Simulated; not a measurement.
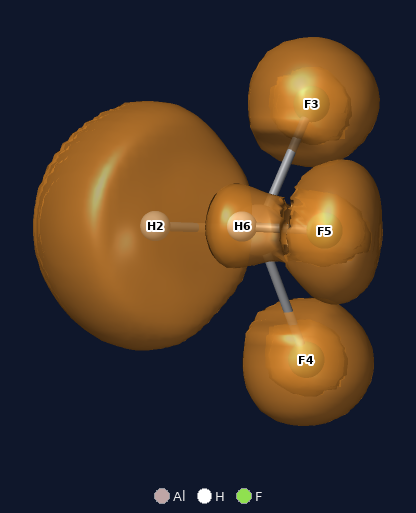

Figure 1: AlF2H···HF. Isosurface of the electron localisation function at 0.8 (orange), seen at an oblique angle. Core shells and regions of very low density are left out.

Method: RKS BHLYP/def2-SVP.

```tsv
atom	x (Å)	y (Å)	z (Å)
Al	0.0013	0.2350	-0.0834
H	0.0175	0.1969	1.4751
F	1.4062	0.3631	-0.9227
F	-1.4209	0.2719	-0.9017
F	0.0570	-2.3302	1.2209
H	0.0666	-1.6353	1.8238
```

Q: Identify the bonds, lone pairs and shells in this picture.

A: The surface consists of one region around a hydrogen nucleus, two regions wrapped around F (the valence shell of each) and one joined region spread over several atoms (F, H), in which their bonds and any lone pairs are merged.

Values along some short contacts:
Al1···H6 (2.67 Å): the ELF dips to about 0.05 between them. Al–F (1.64 Å): the ELF peaks at about 0.85 in the valence shell of F, 0.6 Å from its nucleus, and is about 0.30 at the midpoint.

Cost: the BHLYP/def2-SVP relaxation behind this (6 atoms in its input) needed 13 s on one thread of Arm Neoverse V2, with a peak memory of 0.12 GiB. The host was shared with other jobs. The program was a development build.
